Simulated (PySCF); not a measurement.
**UPBE0/SBKJC (core potential) run of NH2 (SMILES [NH2])**

Aim: the vertical ionisation energy of NH2 at UPBE0/SBKJC (core potential), from 2 runs. 

Program for the calculation: PySCF 2.14.0.

## 1. The system as given

NH2 has 3 atoms, charge 0, and is taken as a doublet. As SMILES, `[NH2]`. Geometry: relaxed at GFN2-xTB.

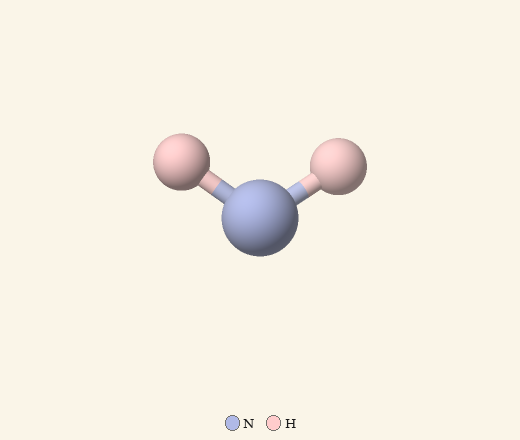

The structure, seen from a chosen angle (nitrogen light blue, hydrogen pink).

## 2. A single-point energy at UPBE0/SBKJC (core potential)

File input.py:

```python
from pyscf import gto, dft

mol = gto.M(
    atom=[
    ('N', (0.307180, -0.182210, 0.151440)),
    ('H', (0.155580, 0.820260, 0.174790)),
    ('H', (-0.462760, -0.638040, -0.326220)),
],
    max_memory=1860,
    charge=0,
    spin=1,
    verbose=3,
    basis='sbkjc',
    ecp={'N': 'sbkjc'},
)

myscf = dft.UKS(mol)
myscf.xc = 'pbe0'
myscf.conv_tol = 1e-10
myscf.grids.level = 5
myscf.kernel()
if not myscf.converged:
    myscf = myscf.newton().run(myscf.mo_coeff, myscf.mo_occ)

etot = myscf.e_tot
print(f'total energy: {etot:.8f} hartree')
```

Started as:

```console
OMP_NUM_THREADS=1 python input.py
```

Log:

```text
WARN: HOMO -0.0533435202955762 >= LUMO -0.0533435202955763

converged SCF energy = -10.994029405857  <S^2> = 0.75233392  2S+1 = 2.0023326
total energy: -10.99402941 hartree
```

Wall time 1.4 s (1 thread of Arm Neoverse V2, shared host); peak memory 0.16 GiB.

## 3. The singlet cation at the same level

File calc.py:

```python
from pyscf import gto, dft

mol = gto.Mole()
mol.atom = '''
N      0.307180    -0.182210     0.151440
H      0.155580     0.820260     0.174790
H     -0.462760    -0.638040    -0.326220
'''
mol.charge = 1
mol.verbose = 3
mol.ecp = {'N': 'sbkjc'}
mol.max_memory = 1860
mol.basis = 'sbkjc'
mol.build()

mf = dft.RKS(mol)
mf.xc = 'pbe0'
mf.conv_tol = 1e-10
mf.grids.level = 5
mf.kernel()
if not mf.converged:
    mf = mf.newton().run(mf.mo_coeff, mf.mo_occ)

e_tot = mf.e_tot
print(f'total energy: {e_tot:.8f} hartree')
```

Started as:

```console
OMP_NUM_THREADS=1 python calc.py
```

Log:

```text
converged SCF energy = -10.5241692896323
total energy: -10.52416929 hartree
```

Wall time 0.99 s (1 thread of Arm Neoverse V2, shared host); peak memory 0.15 GiB.

## 4. What came out

At UPBE0/SBKJC (core potential):

```
                                          quantity         value
                         doublet NH2: total energy  -10.99403 Eh
                        doublet NH2: dipole moment        2.44 D
   doublet NH2: HOMO energy (highest over α and β)      -7.72 eV
    doublet NH2: LUMO energy (lowest over α and β)      -2.29 eV
                                 doublet NH2: ⟨S²⟩         0.752
                      singlet cation: total energy  -10.52417 Eh
                       singlet cation: HOMO energy     -20.17 eV
                       singlet cation: LUMO energy     -16.26 eV
                     singlet cation: HOMO–LUMO gap       3.92 eV
vertical ionisation energy (to the singlet cation)     12.786 eV
```

In words: Removing an electron at fixed nuclei costs 12.79 eV (1234 kJ/mol). Only the singlet of the ionised species was computed; a triplet could lie lower. Mulliken charges (singlet cation) run from +0.15 on N1 to +0.43 on H2; they depend strongly on the basis.
